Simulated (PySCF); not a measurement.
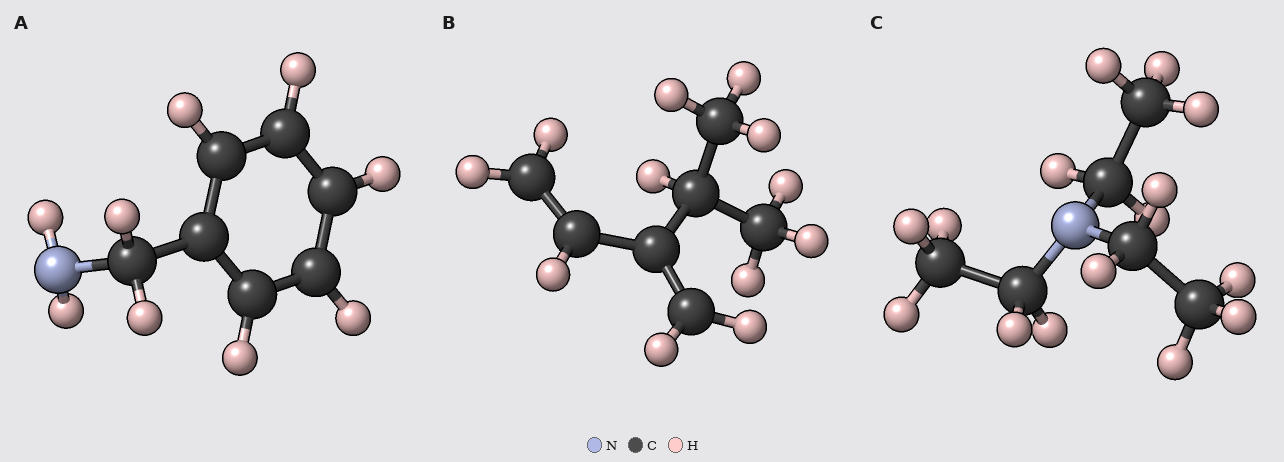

Simulated data, not a measurement (program: PySCF).

**Which panel belongs to which SMILES?**
(1) C=CC(=C)C(C)C
(2) NCc1ccccc1
(3) CCN(CC)CC

A is (2), B is (1), C is (3).

Cost: 3 timed runs behind this (inputs of 17 to 22 atoms) took 46 s to 3.1 min of wall time each, on one thread of Arm Neoverse V2. The hosts were shared, so the times are rough.
